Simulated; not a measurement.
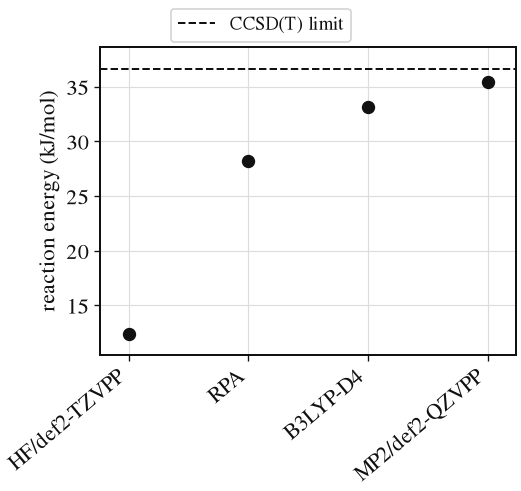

Electronic reaction energy of SiPH₄Cl (P[SiH2]Cl) + ZnNH₃ ([NH2][ZnH]) → ZnPNH₄ (P[NH][ZnH]) + SiH₃Cl ([SiH3]Cl) (SMILES in brackets) at several levels (functionals in def2-TZVPP unless a basis is named), isolated molecules at PBE0-D4 triple-zeta geometries, minima by their frequencies, no zero-point or thermal terms. The line is frozen-core CCSD(T) at the basis limit (MP2 extrapolated from triple and quadruple zeta, plus CCSD(T) less MP2 in a smaller set). Choice of cores on heavy atoms: Zn/Cu 3s3p. RPA holds a correlation term that converges slowly with the basis, so part of the distance to the limit is basis error. The distance of MP2/def2-QZVPP to the limit includes basis error.

What range do the values span, the line included?

From 12.4 kJ/mol (HF/def2-TZVPP) to 36.6 kJ/mol (CCSD(T) limit).

Give the values.

```csv
level,kJ/mol,less CCSD(T) limit
HF/def2-TZVPP,12.4,−24.2
RPA,28.2,−8.5
B3LYP-D4,33.1,−3.5
MP2/def2-QZVPP,35.4,−1.2
CCSD(T) limit,36.6,0.0
```

Known limits of this run: no scalar relativity up to krypton.
